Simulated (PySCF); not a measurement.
# Geometry relaxation, with input and output: BSiPH$_{6}$

The run: geometry relaxation of BSiPH$_{6}$. Method and program: PBE0-D3(BJ)/def2-SVP geometry optimisation, gas phase (PySCF 2.14.0).

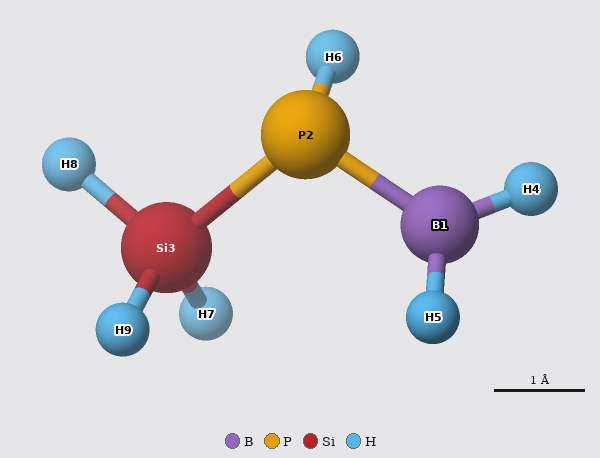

*The starting structure (ball-and-stick view, seen at a tilt; atoms are numbered from 1 in the order of the input).*

Bond lengths as drawn: B–H 1.14 to 1.20 Å, B–P 1.81 Å, H–P 1.37 Å, H–Si 1.45 to 1.49 Å and P–Si 2.21 Å.

### Input
```
{"job": {"xc": "PBE0", "basis": "def2-SVP", "d3": "d3bj", "grid": 1, "shake": 0.01, "kind": "geom"}, "charge": 0, "multiplicity": 1}
B     -1.737970    -0.383690    -0.280930
P     -0.528040     0.209220     0.929890
Si     1.403530     0.449720    -0.125430
H     -2.428420    -1.257660    -0.049750
H     -1.919120     0.276300    -1.262390
H     -0.279540    -0.896500     1.701810
H      1.798850    -0.687320    -0.968780
H      2.436700     0.608180     0.935830
H      1.311820     1.664600    -0.913980
```

The first line tells a small driver script what to run in PySCF; the rest is the geometry in Å.

Launched with:
```bash
OMP_NUM_THREADS=1 python <driver script> task.json out
```

### Log
```
step   0  E = -658.76569245  max force = 0.028893
step   1  E = -658.77161546  max force = 0.006226
step   2  E = -658.77184531  max force = 0.001107
step   3  E = -658.77189479  max force = 0.000912
step   4  E = -658.77193306  max force = 0.001346
step   5  E = -658.77196784  max force = 0.000938
step   6  E = -658.77199959  max force = 0.000294
step   7  E = -658.77202613  max force = 0.000480
step   8  E = -658.77203899  max force = 0.000556
step   9  E = -658.77204122  max force = 0.000266
optimisation converged
```

### Trajectory as extended XYZ (Å, eV, eV/Å), 10 frames, from step=0 to step=9
```
9
Properties=species:S:1:pos:R:3:forces:R:3 step=0 energy=-17925.92755
B    -1.7380   -0.3837   -0.2809    0.4051   1.2606  -0.8756
P    -0.5280    0.2092    0.9299    0.0676   0.8967   0.1896
Si    1.4035    0.4497   -0.1254    0.2719  -0.1533   0.5079
H    -2.4284   -1.2577   -0.0498   -1.1582  -1.4857   0.4247
H    -1.9191    0.2763   -1.2624    0.0410   0.0778  -0.3119
H    -0.2795   -0.8965    1.7018    0.2777  -0.9302   0.7955
H     1.7989   -0.6873   -0.9688    0.0570  -0.3442  -0.2908
H     2.4367    0.6082    0.9358    0.0728   0.0389   0.0446
H     1.3118    1.6646   -0.9140   -0.0350   0.6395  -0.4839
9
Properties=species:S:1:pos:R:3:forces:R:3 step=1 energy=-17926.08873
B    -1.7521   -0.4101   -0.2819   -0.1336  -0.3201   0.1369
P    -0.5360    0.1608    0.9966    0.0555  -0.1607   0.1543
Si    1.3951    0.5096   -0.0937    0.0771   0.0174  -0.0226
H    -2.5102   -1.3272   -0.0274    0.1181   0.2106  -0.0487
H    -1.8546    0.2024   -1.3110   -0.0005   0.0889  -0.0951
H    -0.2520   -0.9890    1.8033   -0.0475   0.2087  -0.1612
H     1.7915   -0.6271   -0.9788    0.0110   0.0087   0.0146
H     2.4605    0.7232    0.9308   -0.0016  -0.0182  -0.0014
H     1.2538    1.7468   -0.9182   -0.0783  -0.0354   0.0231
9
Properties=species:S:1:pos:R:3:forces:R:3 step=2 energy=-17926.09498
B    -1.7488   -0.4171   -0.2789   -0.0569  -0.0288   0.0044
P    -0.5300    0.1519    0.9993    0.0124  -0.0400   0.0184
Si    1.3988    0.5051   -0.0932    0.0258   0.0133  -0.0077
H    -2.5249   -1.3097   -0.0315    0.0353   0.0417   0.0025
H    -1.8437    0.2083   -1.3072    0.0184   0.0081  -0.0072
H    -0.2465   -0.9883    1.7995   -0.0118   0.0174  -0.0109
H     1.8048   -0.6289   -0.9762    0.0113  -0.0012   0.0076
H     2.4655    0.7334    0.9263   -0.0001  -0.0042  -0.0053
H     1.2207    1.7348   -0.9184   -0.0343  -0.0063  -0.0018
9
Properties=species:S:1:pos:R:3:forces:R:3 step=3 energy=-17926.09633
B    -1.7481   -0.4150   -0.2768    0.0067   0.0469  -0.0185
P    -0.5248    0.1414    1.0026    0.0115   0.0011  -0.0245
Si    1.4003    0.5023   -0.0945   -0.0061   0.0089   0.0036
H    -2.5326   -1.2955   -0.0291   -0.0169  -0.0198   0.0104
H    -1.8315    0.2129   -1.3059    0.0102  -0.0091   0.0176
H    -0.2456   -0.9975    1.8014   -0.0065  -0.0303   0.0197
H     1.8164   -0.6300   -0.9746    0.0067  -0.0041   0.0050
H     2.4689    0.7456    0.9191    0.0035   0.0070  -0.0061
H     1.1931    1.7251   -0.9226   -0.0091  -0.0006  -0.0072
9
Properties=species:S:1:pos:R:3:forces:R:3 step=4 energy=-17926.09737
B    -1.7481   -0.4110   -0.2723    0.0396   0.0692  -0.0171
P    -0.5167    0.1258    1.0069    0.0073   0.0053  -0.0302
Si    1.4020    0.5000   -0.0968   -0.0230  -0.0012   0.0102
H    -2.5452   -1.2793   -0.0276   -0.0326  -0.0406   0.0133
H    -1.8184    0.2223   -1.2990   -0.0029  -0.0105   0.0150
H    -0.2449   -1.0153    1.8043   -0.0009  -0.0341   0.0190
H     1.8330   -0.6326   -0.9695    0.0014  -0.0056   0.0035
H     2.4733    0.7687    0.9071    0.0023   0.0155  -0.0055
H     1.1611    1.7108   -0.9334    0.0088   0.0020  -0.0081
9
Properties=species:S:1:pos:R:3:forces:R:3 step=5 energy=-17926.09832
B    -1.7491   -0.4043   -0.2669    0.0338   0.0483   0.0046
P    -0.5065    0.1057    1.0106    0.0075   0.0053  -0.0185
Si    1.4039    0.4977   -0.0998   -0.0218  -0.0078   0.0110
H    -2.5573   -1.2632   -0.0223   -0.0244  -0.0304   0.0004
H    -1.8132    0.2386   -1.2876   -0.0113  -0.0096   0.0075
H    -0.2414   -1.0411    1.8033    0.0023  -0.0192   0.0015
H     1.8546   -0.6379   -0.9587   -0.0028  -0.0059   0.0037
H     2.4761    0.8031    0.8924    0.0001   0.0175  -0.0032
H     1.1288    1.6909   -0.9512    0.0166   0.0020  -0.0070
9
Properties=species:S:1:pos:R:3:forces:R:3 step=6 energy=-17926.09918
B    -1.7529   -0.3966   -0.2586    0.0147   0.0062   0.0095
P    -0.4957    0.0863    1.0132   -0.0002   0.0009   0.0069
Si    1.4061    0.4961   -0.1031   -0.0088  -0.0079   0.0014
H    -2.5676   -1.2525   -0.0184   -0.0020  -0.0044  -0.0020
H    -1.8182    0.2589   -1.2703   -0.0151  -0.0002  -0.0031
H    -0.2331   -1.0685    1.7963    0.0051  -0.0011  -0.0134
H     1.8776   -0.6460   -0.9423   -0.0039  -0.0049   0.0048
H     2.4762    0.8435    0.8775   -0.0037   0.0116   0.0006
H     1.1038    1.6682   -0.9746    0.0139  -0.0003  -0.0047
9
Properties=species:S:1:pos:R:3:forces:R:3 step=7 energy=-17926.09990
B    -1.7581   -0.3891   -0.2505   -0.0148  -0.0247   0.0180
P    -0.4861    0.0700    1.0136   -0.0007   0.0040   0.0223
Si    1.4085    0.4952   -0.1068    0.0077  -0.0004  -0.0066
H    -2.5723   -1.2470   -0.0103    0.0129   0.0138  -0.0100
H    -1.8371    0.2817   -1.2508   -0.0078   0.0020  -0.0074
H    -0.2202   -1.0944    1.7821    0.0039   0.0096  -0.0213
H     1.9005   -0.6560   -0.9216   -0.0025  -0.0030   0.0050
H     2.4721    0.8840    0.8655   -0.0035   0.0022   0.0028
H     1.0888    1.6451   -1.0015    0.0048  -0.0036  -0.0029
9
Properties=species:S:1:pos:R:3:forces:R:3 step=8 energy=-17926.10025
B    -1.7635   -0.3851   -0.2430   -0.0162  -0.0286  -0.0001
P    -0.4809    0.0640    1.0136   -0.0053   0.0049   0.0261
Si    1.4103    0.4956   -0.1097    0.0113   0.0046  -0.0108
H    -2.5732   -1.2482   -0.0061    0.0146   0.0163  -0.0002
H    -1.8552    0.2954   -1.2356   -0.0021   0.0049  -0.0059
H    -0.2081   -1.1073    1.7686    0.0023   0.0074  -0.0131
H     1.9132   -0.6640   -0.9057    0.0000  -0.0017   0.0034
H     2.4680    0.9084    0.8591   -0.0023  -0.0034   0.0028
H     1.0855    1.6306   -1.0214   -0.0021  -0.0044  -0.0021
9
Properties=species:S:1:pos:R:3:forces:R:3 step=9 energy=-17926.10031
B    -1.7654   -0.3845   -0.2405   -0.0101  -0.0113  -0.0019
P    -0.4800    0.0653    1.0137   -0.0009   0.0085   0.0137
Si    1.4108    0.4962   -0.1115    0.0060   0.0039  -0.0059
H    -2.5706   -1.2504   -0.0013    0.0045   0.0051  -0.0006
H    -1.8653    0.2988   -1.2307    0.0026  -0.0005  -0.0010
H    -0.2022   -1.1089    1.7618   -0.0001   0.0010  -0.0041
H     1.9158   -0.6678   -0.8995    0.0011  -0.0010   0.0014
H     2.4659    0.9147    0.8577    0.0001  -0.0025   0.0004
H     1.0870    1.6260   -1.0299   -0.0032  -0.0032  -0.0018
```

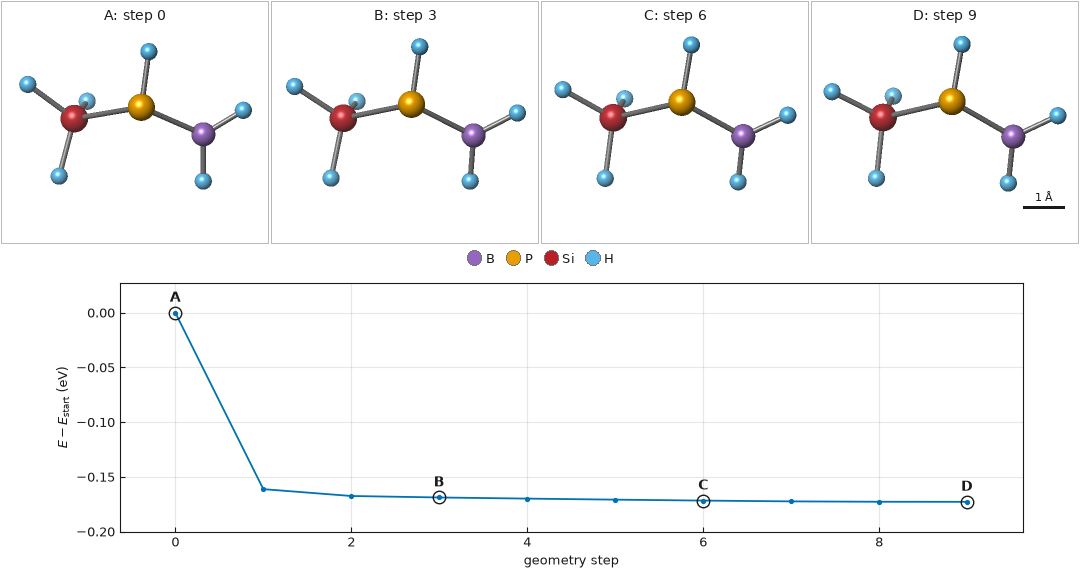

*Frames of the relaxation (ball-and-stick view, seen at a tilt) above the curves, on which the letters mark them (steps are counted from 0).*

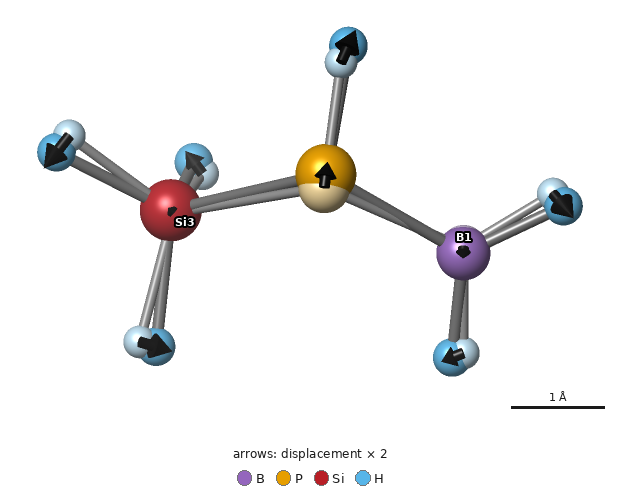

*Start (faint) and end (solid) with the displacements as black arrows, magnified 2 times (ball-and-stick view, seen at a tilt). The two geometries are laid on each other by the best rigid fit.*

H8 moves most after the best rigid fit: 0.23 Å. By element the largest moves are H 0.23 Å, P 0.14 Å, B 0.07 Å, Si 0.04 Å. Among the contacts that change: B1–H4 1.138 → 1.206 Å, P2–H6 1.371 → 1.420 Å, Si3–H9 1.451 → 1.492 Å, B1–P2 1.812 → 1.851 Å. Among the angles that change: Si3–P2–H6 101.4° → 105.0°, B1–P2–H6 103.5° → 107.0°, P2–Si3–H8 106.1° → 108.9°. Over 9 geometry steps the energy falls by 0.173 eV. Largest force component: 1.5 eV/Å at the start, 0.014 eV/Å at the end. (Atoms are counted from 1 in the order of the input.)

### Results in brief

```tsv
quantity	value
outcome	converged
total energy	−658.772041 hartree
dipole moment	1.01 D
point group	C1
hardware	1 CPU thread, shared host
wall time	15 s
peak memory	0.35 GiB
```

Hardware: one thread of Arm Neoverse V2. The machine was shared with other jobs.
